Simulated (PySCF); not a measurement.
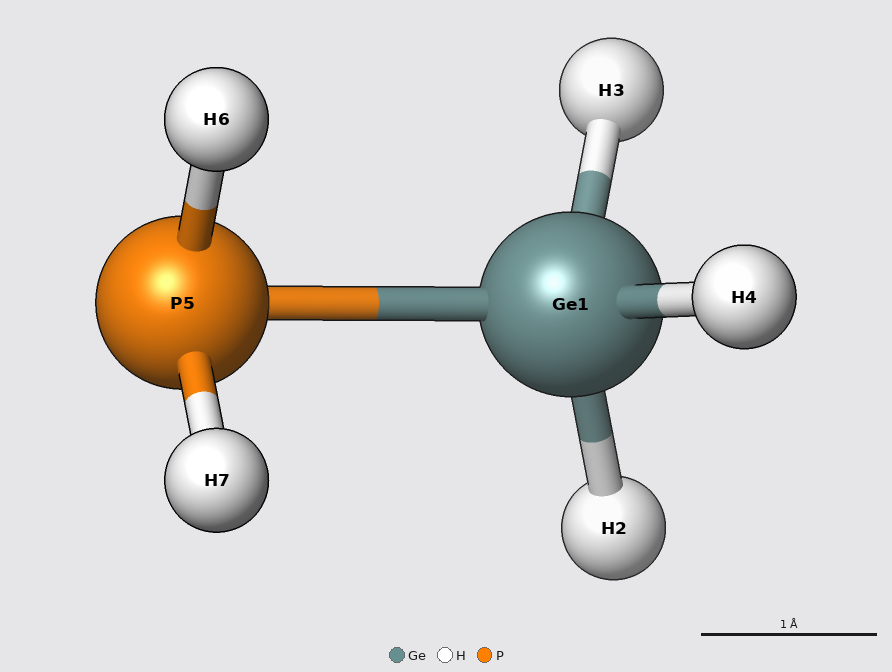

Numbered structure. Computed geometry: PBE0-D4/def2-TZVP optimisation. No frequency run is at hand to confirm it as a minimum.

Estimate the angles H2–Ge1–H3, H2–Ge1–H4, H2–Ge1–P5, H4–Ge1–P5, Ge1–P5–H6, H6–P5–H7.

```json
{"angle": "H2–Ge1–H3", "degrees": "109.0"}
{"angle": "H2–Ge1–H4", "degrees": "109.2"}
{"angle": "H2–Ge1–P5", "degrees": "108.1"}
{"angle": "H4–Ge1–P5", "degrees": "113.2"}
{"angle": "Ge1–P5–H6", "degrees": "93.7"}
{"angle": "H6–P5–H7", "degrees": "93.1"}
```

Time and hardware: the PBE0-D4/def2-TZVP relaxation behind this (7 atoms in its input) needed 8.9 s (wall time) on 4 threads of Arm Neoverse V2. The host was shared with other jobs.
